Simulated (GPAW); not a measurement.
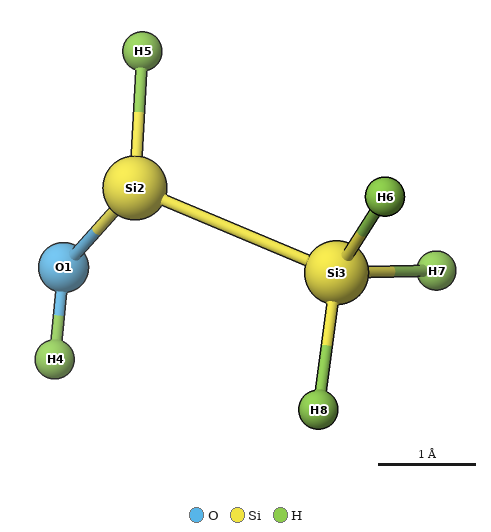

Figure 1. The input geometry (ball-and-stick view, seen at a tilt; atoms are numbered from 1 in the order of the input).

## Property calculation, with input and output: Si2H5O

- system: Si2H5O, multiplicity 2
- method: PBE/real-space grid, UKS, scalar-relativistic datasets (GPAW 26.7.0)

The geometry comes from this level: PBE0-D4/def2-TZVP.

The input (run.py):
```python
import numpy as np
from ase.io import read
from ase.units import Debye
from gpaw import GPAW

mol = read('molecule.sdf')
mol.center(vacuum=4.5)
mol.set_initial_magnetic_moments([0.333333, 0.333333, 0.333333, 0.0, 0.0, 0.0, 0.0, 0.0])

dft = GPAW(mode='fd',
           h=0.18,
           xc='PBE',
           occupations={'name': 'fermi-dirac', 'width': 0.0, 'fixmagmom': True},
           maxiter=150,
           symmetry='off',
           txt='-')
mol.calc = dft

energy = mol.get_potential_energy()
print(f'Energy                  {energy:.5f} eV')
forces = mol.get_forces()
print('Forces (eV/Ang)')
for symbol, f in zip(mol.symbols, forces):
    print(f'{symbol:2} {f[0]:9.4f} {f[1]:9.4f} {f[2]:9.4f}')
dipole = mol.get_dipole_moment() / Debye
print(f'Dipole = {np.linalg.norm(dipole):.3f} D')
print('Moments:', mol.get_magnetic_moments().round(3))
```

File molecule.sdf:
```

     RDKit          3D

  8  7  0  0  0  0  0  0  0  0999 V2000
   -0.9290    0.9384   -1.7171 O   0  0  0  0  0  0  0  0  0  0  0  0
    0.0904    1.1340   -0.4250 Si  0  0  0  0  0  3  0  0  0  0  0  0
    0.3142   -0.7742    0.9176 Si  0  0  0  0  0  4  0  0  0  0  0  0
   -1.8059    0.5984   -1.5303 H   0  0  0  0  0  0  0  0  0  0  0  0
    1.3787    1.5823   -1.0244 H   0  0  0  0  0  0  0  0  0  0  0  0
    1.1900   -0.4268    2.0690 H   0  0  0  0  0  0  0  0  0  0  0  0
    0.8839   -1.9604    0.2167 H   0  0  0  0  0  0  0  0  0  0  0  0
   -1.0302   -1.1487    1.4376 H   0  0  0  0  0  0  0  0  0  0  0  0
  2  1  1  0
  3  2  1  0
  4  1  1  0
  5  2  1  0
  6  3  1  0
  7  3  1  0
  8  3  1  0
M  RAD  1   2   2
M  END
$$$$
```

Machine: 1 thread of Intel Xeon @ 2.50GHz (Skylake/Cascade Lake), 12 GiB of memory available, shared host.

Launch command:
```bash
OMP_NUM_THREADS=1 python run.py
```

What the program printed:
```
__  _  _
 | _ |_)|_||  |
 |__||  | ||/\| - 26.7.0

units:  Angstrom and eV
cores:  1
OpenMP: False

Versions:
  Python: 3.12.14
  ASE:    3.29.0
  Numpy:  2.5.5
  Scipy:  1.18.1
  Libxc:  7.0.0

        _gpaw.cpython-312-x86_64-linux-gnu.so

Input parameters:
  mode=FD(),
  h=0.18,
  maxiter=150,
  occupations=Occupations(name='fermi-dirac', width=0.0, fixmagmom=True),
  symmetry=Symmetry(point_group=False, time_reversal=False),
  xc=XC(name='PBE')

Diagonalizing LCAO Hamiltonian
Converting LCAO to fd mode
         .-----------------------------.
        /|                             |
       / |                             |
      /  |                             |
     /   |                             |
    /    |                             |
   /     |                             |
  /      |                             |
 *       |                             |
 |       |                             |
 |       |             H               |
 |       |       H   Si                |
 |       |            Si H             |
 |       |            H                |
 |       |       H O                   |
 |       |                             |
 |       .-----------------------------.
 |      /                             /
 |     /                             /
 |    /                             /
 |   /                             /
 |  /                             /
 | /                             /
 |/                             /
 *-----------------------------*

Atoms  # Å, Bohr magnetons
|   | symbol |        x |        y |        z |    initial magnetic moments |
|---|--------|----------|----------|----------|-----------------------------|
| 0 |      O | 5.376900 | 7.398800 | 4.500000 | ( 0.0000,  0.0000,  0.3333) |
| 1 |     Si | 6.396300 | 7.594400 | 5.792100 | ( 0.0000,  0.0000,  0.3333) |
| 2 |     Si | 6.620100 | 5.686200 | 7.134700 | ( 0.0000,  0.0000,  0.3333) |
| 3 |      H | 4.500000 | 7.058800 | 4.686800 | ( 0.0000,  0.0000,  0.0000) |
| 4 |      H | 7.684600 | 8.042700 | 5.192700 | ( 0.0000,  0.0000,  0.0000) |
| 5 |      H | 7.495900 | 6.033600 | 8.286100 | ( 0.0000,  0.0000,  0.0000) |
| 6 |      H | 7.189800 | 4.500000 | 6.433800 | ( 0.0000,  0.0000,  0.0000) |
| 7 |      H | 5.275700 | 5.311700 | 7.654700 | ( 0.0000,  0.0000,  0.0000) |

Unit cell  # Å
| periodic |         x |         y |         z |   lengths |    angles |
|----------|-----------|-----------|-----------|-----------|-----------|
|       no | 12.184600 |  0.000000 |  0.000000 | 12.184600 | 90.000000 |
|       no |  0.000000 | 12.542700 |  0.000000 | 12.542700 | 90.000000 |
|       no |  0.000000 |  0.000000 | 12.786100 | 12.786100 | 90.000000 |

Number of symmetries: 1
Symmetry operations  # r_c * U_cc + t_c -> r_c
|   | kind |            matrix            |
|---|------|------------------------------|
| 0 |  E   |  1, 0, 0,  0, 1, 0,  0, 0, 1 |

BZ-sampling:
  Number of BZ points: 1
  Number of IBZ points: 1

  Monkhorst-Pack size: [1, 1, 1]
  Monkhorst-Pack shift: [0, 0, 0]

K-points  # in reciprocal-cell coordinates
|   |                                coordinates |     weight |
|---|--------------------------------------------|------------|
| 0 | (  0.00000000,   0.00000000,   0.00000000) | 1.00000000 |

Uniform wave function grid shape: (np.int64(67), np.int64(67), np.int64(71))
Spin-components: 2 (collinear spins)
Bands:           16
Projectors:      30
Spin-degeneracy: 1
Datatype:        float64

  Storage: CPU
  Wave functions: 81_592_064 bytes (81_592_064 per core)

Parallelization:
  kpt:    1
  domain: 1
  band:   1

Density:
  Valence electrons: 19.0
  Components: 2
  Grid points: [68 68 72]
  Charge: 0.0  # |e|

Potential:
  Grid points: [68 68 72]

species:
  O:
    name:    Oxygen
    Z:       8.0
    valence: 6
    core:    2
    charge:  0.0  # [|e|]
    file:    O.PBE.gz
    compensation charges:
      type: gauss
      rc: 0.21  # [Å]
      lmax: 2
    cutoffs:
      filter: 1.17  # [Å]
      core: 0.83  # [Å]
    projectors
    | kind |    occ | energy [eV] | rcut [Å] |
    |------|--------|-------------|----------|
    |   2s |  2.000 |     -23.961 |    0.688 |
    |   2p |  4.000 |      -9.029 |    0.598 |
    |    s |        |       3.251 |    0.688 |
    |    p |        |      18.182 |    0.598 |
    |    d |        |       0.000 |    0.619 |

    Using partial waves for O as LCAO basis

  Si:
    name:    Silicon
    Z:       14.0
    valence: 4
    core:    10
    charge:  0.0  # [|e|]
    file:    Si.PBE.gz
    compensation charges:
      type: gauss
      rc: 0.33  # [Å]
      lmax: 2
    cutoffs:
      filter: 1.86  # [Å]
      core: 2.06  # [Å]
    projectors
    | kind |    occ | energy [eV] | rcut [Å] |
    |------|--------|-------------|----------|
    |   3s |  2.000 |     -10.812 |    1.058 |
    |   3p |  2.000 |      -4.081 |    1.058 |
    |    s |        |      16.399 |    1.058 |
    |    p |        |      23.130 |    1.058 |
    |    d |        |       0.000 |    1.058 |

    Using partial waves for Si as LCAO basis

  H:
    name:    Hydrogen
    Z:       1.0
    valence: 1
    core:    0
    charge:  0.0  # [|e|]
    file:    H.PBE.gz
    compensation charges:
      type: gauss
      rc: 0.15  # [Å]
      lmax: 2
    cutoffs:
      filter: 0.85  # [Å]
      core: 0.53  # [Å]
    projectors
    | kind |    occ | energy [eV] | rcut [Å] |
    |------|--------|-------------|----------|
    |   1s |  1.000 |      -6.494 |    0.476 |
    |    s |        |      20.717 |    0.476 |
    |    p |        |       0.000 |    0.476 |

    Using partial waves for H as LCAO basis

Reference energy: -17875.991613  # eV

eigensolver:
  PPCG
  Converge bands: occupied
  niter=2

density mixing:
  MSR1-Mixer
  Pratt-step length: 0.05
  Maximum mixing coefficient: 0.75
  Old densities: 10
  SVD Regularization: 0.005
  Good broyden scale: 1.0
  Trust region scale: 1.0
  Backstep threshold: 4.0
  History deletion threshold: 6.0
  Fourier metric: weight=20.0, sigma=0.015

occupation numbers:
  Fixed magnetic moment: 1.000
  # Zero width

FastPoissonSolver using
    Stencil: 6*3+1=19 point O(h^6) finite-difference Laplacian
    FFT axes: []
    FST axes: [np.int64(0), np.int64(1), np.int64(2)]

xc functional:
  name: PBE with 2 nearest neighbor stencil
interpolation: tri-quintic # 5. degree polynomial

Initialization done in: 6.158 s

convergence criteria:
- Maximum [total energy] change in last 3 cyles: 0.0005 eV / valence electron
- Maximum integral of absolute [dens]ity change: 0.0001 electrons / valence electron
- Maximum integral of absolute [eigenst]ate change: 4e-08 eV^2 / valence electron
maximum number of iterations: 150

SCF iterations
|iter     |     time |      energy | eigst |  dens |  magmom |
|---------|----------|-------------|-------|-------|---------|
|iter:   1| 00:00:10 |  -36.621742 | +1.13 |       |  +0.9934|
|iter:   2| 00:00:15 |  -36.167885 | +0.07 | -0.51 |  +0.9938|
|iter:   3| 00:00:21 |  -34.152589 | +0.44 | -0.55 |  +0.9975|
|iter:   4| 00:00:26 |  -34.161098 | -0.26 | -1.05 |  +0.9991|
|iter:   5| 00:00:32 |  -34.174229 | -1.02 | -1.50 |  +0.9997|
|iter:   6| 00:00:37 |  -34.178629 | -1.71 | -1.84 |  +0.9999|
|iter:   7| 00:00:43 |  -34.179413c| -2.67 | -2.33 |  +1.0000|
|iter:   8| 00:00:48 |  -34.179483c| -3.21 | -2.86 |  +1.0000|
|iter:   9| 00:00:54 |  -34.179503c| -4.01 | -3.24 |  +1.0000|
|iter:  10| 00:01:00 |  -34.179508c| -4.53 | -3.62 |  +1.0000|
|iter:  11| 00:01:06 |  -34.179508c| -5.25 | -4.13c|  +1.0000|
|iter:  12| 00:01:11 |  -34.179509c| -5.76 | -4.41c|  +1.0000|
|iter:  13| 00:01:17 |  -34.179509c| -6.46 | -4.93c|  +1.0000|
|iter:  14| 00:01:23 |  -34.179509c| -6.99 | -5.17c|  +1.0000|
|iter:  15| 00:01:27 |  -34.179509c| -7.53c| -5.63c|  +1.0000|

Converged in 15 steps
SCF loop duration: 81.326 s (5.422 s/step)
Energy contributions relative to reference atoms: (reference = -17875.991613)

Energy contributions:
  Kinetic:          41.929058
  Coulomb:         -44.297901
  Zero:              0.439018
  External:          0.000000
  Xc:              -32.249684
  Entropy:           0.000000
  Spinorbit:         0.000000
  ----------------------------
  Free energy:     -34.179509
  Extrapolated:    -34.179509

dipole moment: (-0.207503, -0.094205, 0.072704)  # |e|*Ang

Total magnetic moment: (0.000000, 0.000000, 0.999999)

Local magnetic moments
|        x |        y |         z |
|----------|----------|-----------|
| 0.000000 | 0.000000 |  0.061310 |  # O    0
| 0.000000 | 0.000000 |  0.245379 |  # Si   1
| 0.000000 | 0.000000 |  0.035941 |  # Si   2
| 0.000000 | 0.000000 | -0.000319 |  # H    3
| 0.000000 | 0.000000 |  0.006804 |  # H    4
| 0.000000 | 0.000000 | -0.001223 |  # H    5
| 0.000000 | 0.000000 |  0.012508 |  # H    6
| 0.000000 | 0.000000 | -0.001235 |  # H    7

Fermi levels: -4.687, -3.229
Eigenvalues  # (at kpt = [0.000, 0.000, 0.000])
| band index |      eig [eV] | occ [0-1] |      eig [eV] | occ [0-1] |
|------------|---------------|-----------|---------------|-----------|
|          0 |       -25.499 |     1.000 |       -25.371 |     1.000 |
|          1 |       -14.376 |     1.000 |       -14.192 |     1.000 |
|          2 |       -13.349 |     1.000 |       -13.281 |     1.000 |
|          3 |       -10.816 |     1.000 |       -10.520 |     1.000 |
|          4 |        -9.588 |     1.000 |        -9.452 |     1.000 |
|          5 |        -8.939 |     1.000 |        -8.704 |     1.000 |
|          6 |        -8.594 |     1.000 |        -8.530 |     1.000 |
|          7 |        -8.536 |     1.000 |        -8.438 |     1.000 |
|          8 |        -7.253 |     1.000 |        -7.056 |     1.000 |
|          9 |        -4.687 |     1.000 |        -3.229 |     0.000 |
|         10 |        -1.582 |     0.000 |        -1.397 |     0.000 |
|         11 |        -0.558 |     0.000 |        -0.454 |     0.000 |
|         12 |        -0.433 |     0.000 |        -0.219 |     0.000 |
|         13 |        -0.280 |     0.000 |         0.056 |     0.000 |
|         14 |         0.085 |     0.000 |         0.202 |     0.000 |
|         15 |         0.379 |     0.000 |         0.545 |     0.000 |

Gap: 2.369 eV
Transition (v -> c):
  (s=1, k=0, n=8, [0.00, 0.00, 0.00]) -> (s=0, k=0, n=9, [0.00, 0.00, 0.00])
No difference between direct/indirect transitions
vacuum-level: 0.000  # V
Energy                  -34.17951 eV

Forces  # eV/Ang
|        x |        y |        z |
|----------|----------|----------|
|  0.05008 |  0.16506 | -0.68573 |  # O    0
|  0.27594 |  0.11973 |  0.65358 |  # Si   1
| -0.00305 |  0.06046 | -0.04540 |  # Si   2
| -0.50929 | -0.19133 |  0.09809 |  # H    3
|  0.16465 |  0.06034 | -0.11016 |  # H    4
|  0.09582 |  0.03233 |  0.13975 |  # H    5
|  0.07094 | -0.16119 | -0.07803 |  # H    6
| -0.14667 | -0.04719 |  0.06373 |  # H    7

Force computation time: 0.197  # s
Forces (eV/Ang)
O     0.0501    0.1651   -0.6857
Si    0.2759    0.1197    0.6536
Si   -0.0031    0.0605   -0.0454
H    -0.5093   -0.1913    0.0981
H     0.1646    0.0603   -0.1102
H     0.0958    0.0323    0.1397
H     0.0709   -0.1612   -0.0780
H    -0.1467   -0.0472    0.0637
Dipole = 1.149 D
Moments: [ 0.061  0.245  0.036 -0.     0.007 -0.001  0.013 -0.001]
```

Results in brief:

| quantity | value |
| --- | --- |
| outcome | converged |
| energy relative to the program's reference atoms | −34.1795 eV |
| largest force | 0.719 eV/Å |
| dipole moment | 1.15 D |
| wall time | 88 s |
| peak memory | 1.1 GiB |
